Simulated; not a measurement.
## Electronic structure of C₃H₄F (charge −1) in real space

```yaml
atoms:
  - { symbol: C, position_ang: [-0.8124, 0.6986, 0.7269] }
  - { symbol: C, position_ang: [-0.0919, -0.3140, -0.1135] }
  - { symbol: C, position_ang: [1.1428, -0.4620, -0.5419] }
  - { symbol: F, position_ang: [-1.0933, -1.2804, -0.4583] }
  - { symbol: H, position_ang: [-1.6441, 1.1670, 0.1801] }
  - { symbol: H, position_ang: [-0.1217, 1.4841, 1.0398] }
  - { symbol: H, position_ang: [-1.2512, 0.2449, 1.6279] }
  - { symbol: H, position_ang: [1.7286, 0.3916, -0.1566] }
```

Geometry: PBE0-D4/def2-TZVPD; the highest occupied orbital lies above zero, a sign that basis and functional describe the outermost electron poorly.

Computed with an electronic-structure code, RKS PBE0-D4/def2-TZVPPD.

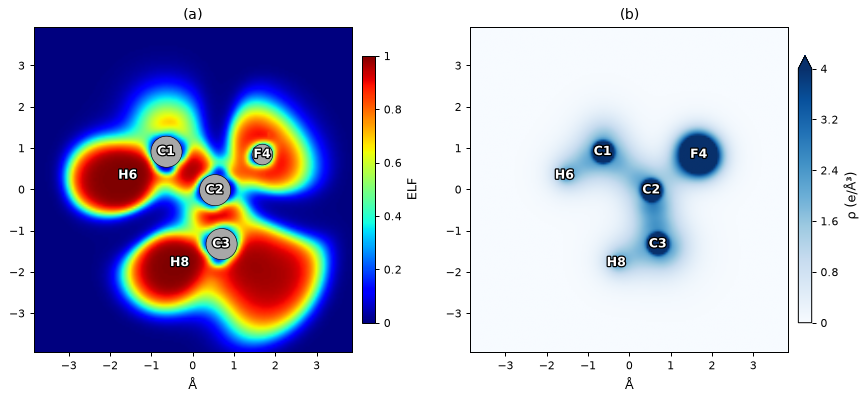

Figure 1. (a) electron localisation function; (b) total electron density on the plane of atoms C3, C2 and F4. Grey discs cover the atomic cores in the ELF map.

**Interpret the plot.**

The plane passes through C, F and H nuclei. C–C (1.32 Å): ρ is about 2.4 e/Å³ halfway; the ELF peaks at about 0.90 between the atoms: a short, multiple covalent bond. C–F (1.43 Å): ρ is about 1.8 e/Å³ halfway, with its minimum of 1.4 e/Å³ about 0.5 Å from C; the ELF peaks at about 0.80 between the atoms; a shared but strongly polarised pair. C–H (1.09 Å): ρ is about 2 e/Å³ halfway; the ELF climbs to about 1 towards the hydrogen, as it does in any bond to H: a covalent bond by its length. C–C (1.50 Å): ρ at the midpoint is about 1.8 e/Å³; the ELF peaks at about 0.95 between the atoms, as expected for a shared electron pair. The ELF also peaks beside C3 and F4, away from the bonds: lone-pair regions.

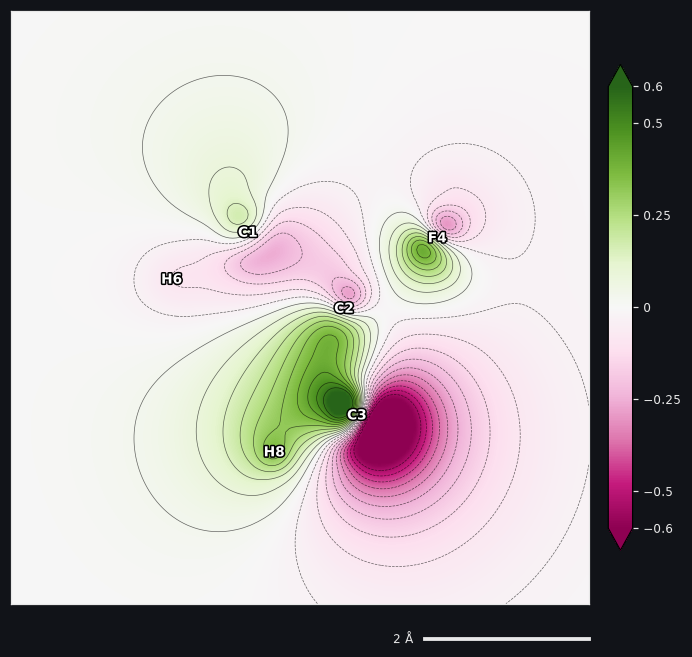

Figure 2. The HOMO on the plane of atoms C2, C3 and H8 (values in Å⁻³ᐟ²; the overall sign is arbitrary).

**Where does this orbital lie, and at what energy?**

Its weight (Hirshfeld) is mainly on C3 (about 75 %), C2 (about 10 %) and H8 (about 5 %). Its energy is 0.22 eV.

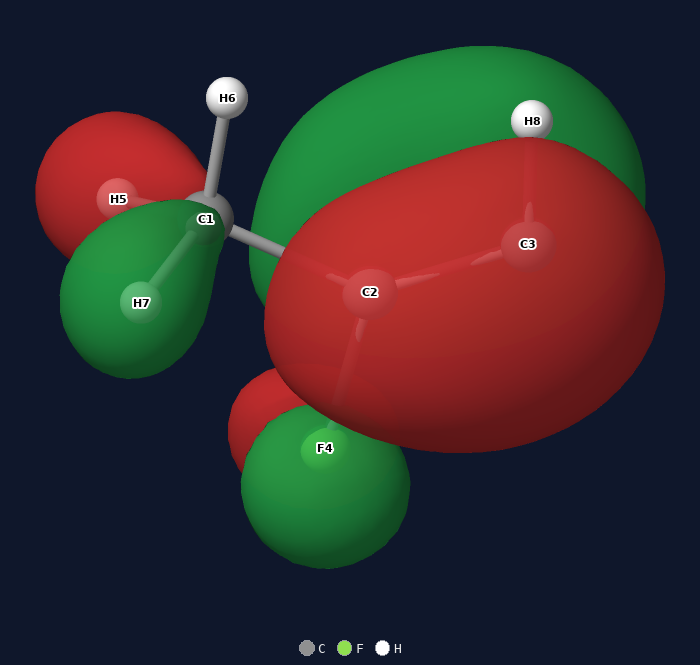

Figure 3. The HOMO−1 at ±0.08 Å⁻³ᐟ² (green and red are the two phases), seen at a tilt.

**Where does this orbital lie, and at what energy?**

It lies mainly on C3 (about 40 %), C2 (about 35 %) and F4 (about 10 %); π-bonding across C3–C2. Its energy is −0.91 eV.

Timing: the PBE0-D4/def2-TZVPPD run behind this (8 atoms in its input) took 3 s (wall time) on 2 threads of Arm Neoverse V2. Launch command: `dft run in.yaml --threads 2 --pin off --events-out ev --progress --plain --max-ram 4352MiB`. The host was shared with other jobs. The program was a development build.
